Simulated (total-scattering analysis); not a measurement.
# Heat capacity and thermal expansion of zinc-blende CdTe

512 atoms of zinc-blende CdTe were heated step by step at zero pressure. The method: classical molecular dynamics, Stillinger-Weber Cd-Te potential (Wang, Stroud and Markworth, Phys. Rev. B 40, 3129 (1989)). Each point is an average over 5.2 ps; the energy holds the mean potential energy and 3/2 kT of motion. The run at 1830 K is left out, neither a sound crystal nor a full liquid.

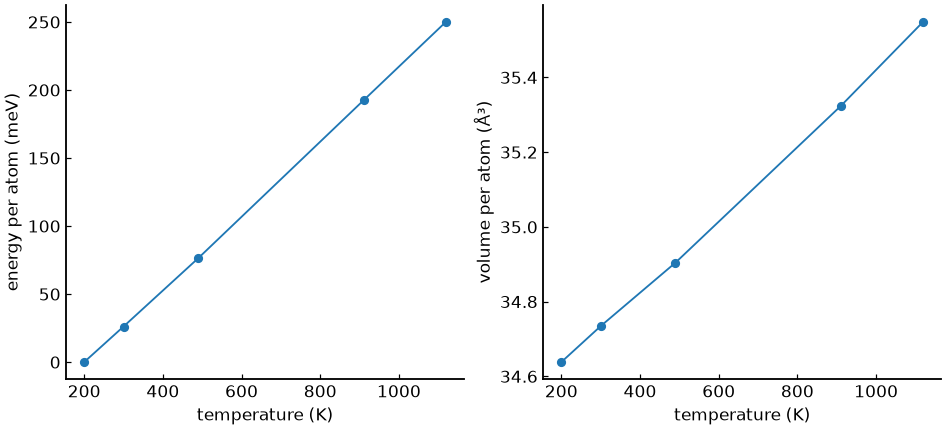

In the crystal the energy rises in a nearly straight line. Up to 490 K its slope is 3.06 k per atom (k is Boltzmann's constant). Classical mechanics gives 3 k for atoms on harmonic springs, half in motion and half in the springs: the rule of Dulong and Petit. Quantum effects, which this run leaves out, would lower it at low temperature. The volume per atom grows with it. A straight line up to 490 K means a linear expansion coefficient of 8.8 × 10⁻⁶ per K (a third of the relative slope of the volume). That is this potential's value, not a measured one. None of the runs shown melted in its few picoseconds. A small perfect crystal without a surface can be heated well beyond its melting point before it melts.

Unless a measurement is named, the values are calculated.

Measured cost: 28 s on 1 thread of Intel Xeon Platinum 8259CL at 2.50GHz (Skylake/Cascade Lake), shared host (LAMMPS, dynamics of 29042 steps in all, CdTe, 512 atoms).
